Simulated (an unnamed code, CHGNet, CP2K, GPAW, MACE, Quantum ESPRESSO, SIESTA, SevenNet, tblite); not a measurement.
## 1T-MgBr2 antidot lattice, bare edges (41 atoms): runs against a plane-wave reference

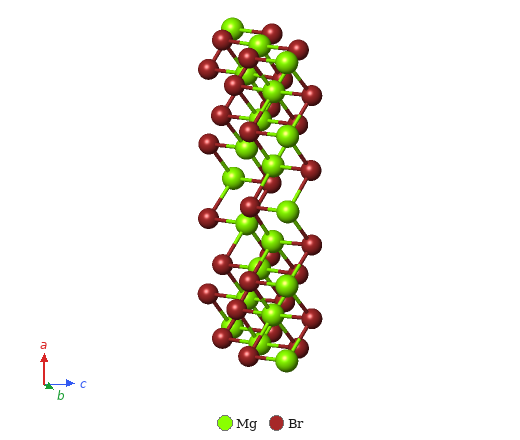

The cell (magnesium green, bromine red). Some periodic images of atoms are drawn too.

The cell holds 41 atoms: 15 Mg and 26 Br. Its edges and angles: a = 15.280 Å, b = 13.233 Å, c = 15.000 Å, α = 90.0°, β = 90.0°, γ = 90.0°. It derives from MgBr2 (1T-MgBr2). 1T-MgBr2 (a = 3.82 Å), rectangular cell with x along the zigzag direction; 4 x 2 cells with a hole of radius 3.5 Å, 12 Å of vacuum; not relaxed, displaced by a Gaussian of 0.02 Å. Then every atom was moved at random, 0.03 Å r.m.s. a Cartesian component. Vacuum lies along c.

Geometry: as built.

The reference, a calculation:

- method: Kohn-Sham DFT, PBE, SSSP efficiency 1.3.0 pseudopotentials, plane waves (Quantum ESPRESSO 7.5); sssp-pbe-1.3.0-efficiency, cutoffs 45/360 Ry, Γ point
- r.m.s. force component: 0.197 eV/Å
- longest force: 0.6244 eV/Å
- time: 2.5 min on 4 MPI ranks of Arm Neoverse V2, shared host
- CPU time: 9.9 min

Runs, in no order:
A. GPAW PBE, plane waves 350 eV: Kohn-Sham DFT, PBE, PAW, plane waves
B. CHGNet r2SCAN potential: machine-learned interatomic potential CHGNet r2SCAN, trained on r2SCAN plane-wave data
C. GPAW PBE, LCAO dzp, h 0.2 Å: Kohn-Sham DFT, PBE, PAW, atomic orbitals (dzp)

**Question.** Rank the runs by how far their forces lie from the reference's, least first.

A, C, B.

```
                            run  Δ force, r.m.s. (meV/Å)  share of r.m.s. force (%)
A. GPAW PBE, plane waves 350 eV                     8.88                       4.51
 C. GPAW PBE, LCAO dzp, h 0.2 Å                      112                       57.0
     B. CHGNet r2SCAN potential                      225                        114
```

Machine-learned potentials mimic data converged in k, so the reference's own k-point error enters their differences. The runs have no spin polarisation, so any moments at edges, vacancies or dangling bonds can't form. The electronic-structure runs sample only Γ, in a cell whose shortest periodic width is 13 Å, which is coarse for a cell with partly filled levels.

[Logs are printed without paths, hosts, clocks, repeated set-up lines and the standing remarks that a program may print on its own settings, such as how far it seeks lower states.]

[Hosts, paths, dates, database ids (printed as entryN), source tags and the programs' standing remarks are cut or masked in the printed files.]
